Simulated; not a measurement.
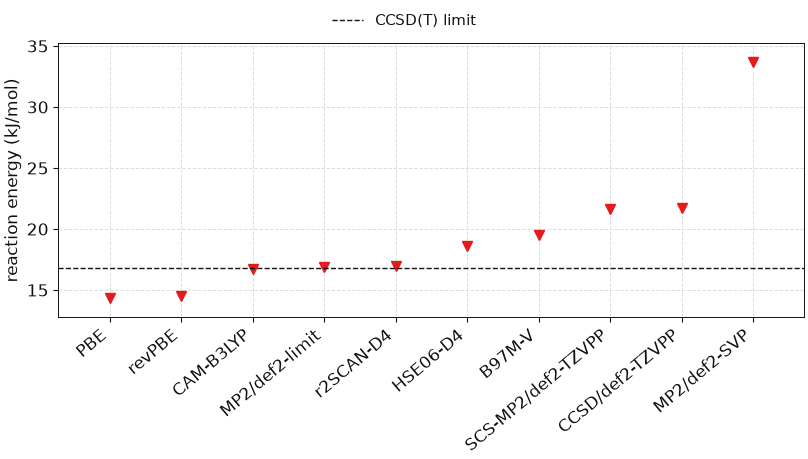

Electronic reaction energy of CdSiH₃OF ([F][Cd][O][SiH3]) + BHOF₂ (OB(F)F) → BSiH₃OF₂ (FB(F)O[SiH3]) + CdHOF ([OH][Cd][F]) (SMILES in brackets) at several levels (functionals in def2-TZVPP unless a basis is named), isolated molecules at PBE0-D4 triple-zeta geometries, minima by their frequencies, no zero-point or thermal terms. The line is frozen-core CCSD(T) at the basis limit (MP2 extrapolated from triple and quadruple zeta, plus CCSD(T) less MP2 in a smaller set). No dispersion term is added to PBE, revPBE and CAM-B3LYP. The distance of SCS-MP2/def2-TZVPP, CCSD/def2-TZVPP and MP2/def2-SVP to the limit includes basis error. Core potentials past Kr. The limit lies 4.8 kJ/mol from CCSD(T)/def2-TZVPP, so the line itself is uncertain by a part of that.

Question: Which level comes closest to the line (CCSD(T) limit), and which misses most?

Answer: Closest CAM-B3LYP (16.8 kJ/mol), against 16.8 kJ/mol; farthest MP2/def2-SVP (33.7 kJ/mol).

Question: What range do the values span, the line included?

Answer: From 14.3 kJ/mol (PBE) to 33.7 kJ/mol (MP2/def2-SVP).

Caveats: outer-core shells are correlated without core-valence functions, which makes the correlated values less sure; one conformer of each flexible molecule.
